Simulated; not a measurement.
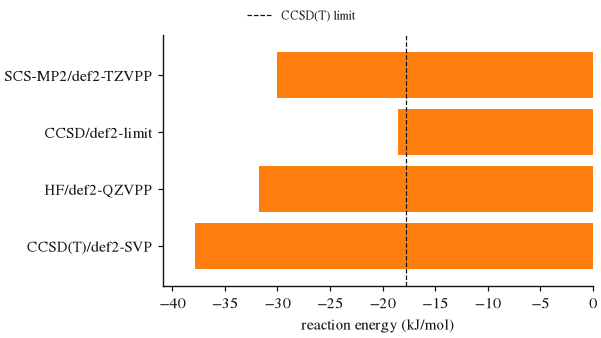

Electronic reaction energy of GaPH₄ ([PH2][GaH2]) + H₂O (O) → GaH₃O ([OH][GaH2]) + PH₃ (P) (SMILES in brackets) at several levels (functionals in def2-TZVPP unless a basis is named), isolated molecules at PBE0-D4 triple-zeta geometries, minima by their frequencies, no zero-point or thermal terms. The line is frozen-core CCSD(T) at the basis limit (MP2 extrapolated from triple and quadruple zeta, plus CCSD(T) less MP2 in a smaller set). The distance of SCS-MP2/def2-TZVPP and CCSD(T)/def2-SVP to the limit includes basis error. The limit lies 6.0 kJ/mol from CCSD(T)/def2-TZVPP, so the line itself is uncertain by a part of that.

Question: Which level comes closest to the line (CCSD(T) limit), and which misses most?

Answer: Closest CCSD/def2-limit (−18.5 kJ/mol), against −17.8 kJ/mol; farthest CCSD(T)/def2-SVP (−37.9 kJ/mol).

Question: Give the values.

Answer:
```csv
level,kJ/mol,less CCSD(T) limit
SCS-MP2/def2-TZVPP,−30.0,−12.3
CCSD/def2-limit,−18.5,−0.7
HF/def2-QZVPP,−31.7,−13.9
CCSD(T)/def2-SVP,−37.9,−20.1
CCSD(T) limit,−17.8,0.0
```

Caveats: no scalar relativity up to krypton; outer-core shells are correlated without core-valence functions, which makes the correlated values less sure.
